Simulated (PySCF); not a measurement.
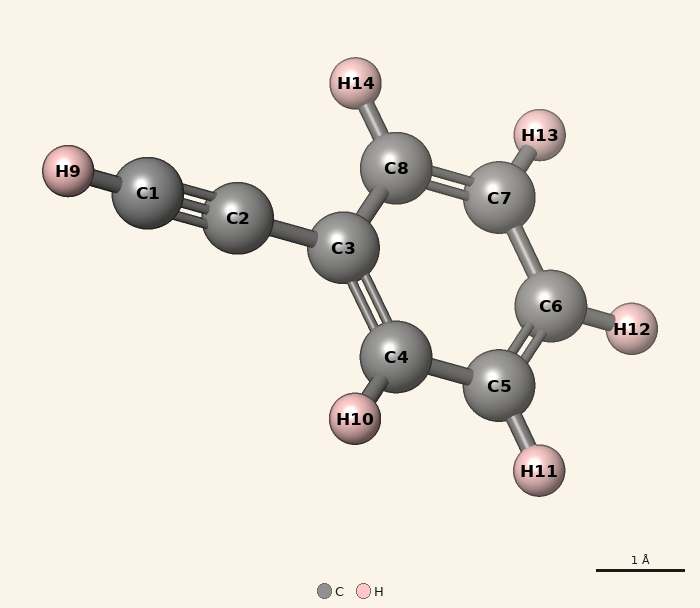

Orthographic view. Atoms fade into the background with distance from the viewer. Computed geometry: PBE0-D3(BJ)/def2-SVP optimisation. No frequency run is at hand to confirm it as a minimum.

Write a MOL file (V2000) with the atoms in numerical order, bonds sorted by atom number with the orders drawn, and coordinates in the frame of the picture: x right, y up, z towards the viewer, origin at the mean position.

```
C8H6
                    3D

 14 14  0  0  0  0  0  0  0  0999 V2000
   -2.8600    0.8000    1.5900 C   0  0  0  0  0  0  0  0  0  0  0  0
   -1.8300    0.5100    1.0200 C   0  0  0  0  0  0  0  0  0  0  0  0
   -0.6200    0.1700    0.3400 C   0  0  0  0  0  0  0  0  0  0  0  0
   -0.0100   -1.0800    0.5500 C   0  0  0  0  0  0  0  0  0  0  0  0
    1.1700   -1.4100   -0.1100 C   0  0  0  0  0  0  0  0  0  0  0  0
    1.7600   -0.4900   -0.9800 C   0  0  0  0  0  0  0  0  0  0  0  0
    1.1700    0.7500   -1.1900 C   0  0  0  0  0  0  0  0  0  0  0  0
   -0.0100    1.0900   -0.5400 C   0  0  0  0  0  0  0  0  0  0  0  0
   -3.7700    1.0500    2.0900 H   0  0  0  0  0  0  0  0  0  0  0  0
   -0.4800   -1.7900    1.2400 H   0  0  0  0  0  0  0  0  0  0  0  0
    1.6300   -2.3800    0.0600 H   0  0  0  0  0  0  0  0  0  0  0  0
    2.6900   -0.7600   -1.4900 H   0  0  0  0  0  0  0  0  0  0  0  0
    1.6300    1.4700   -1.8800 H   0  0  0  0  0  0  0  0  0  0  0  0
   -0.4800    2.0600   -0.7000 H   0  0  0  0  0  0  0  0  0  0  0  0
  1  2  3  0
  1  9  1  0
  2  3  1  0
  3  4  2  0
  3  8  1  0
  4  5  1  0
  4 10  1  0
  5  6  2  0
  5 11  1  0
  6  7  1  0
  6 12  1  0
  7  8  2  0
  7 13  1  0
  8 14  1  0
M  END
```

The PBE0-D3(BJ)/def2-SVP geometry optimisation behind this (14 atoms in its input) needed 24 s of wall time on one thread (processor not recorded).
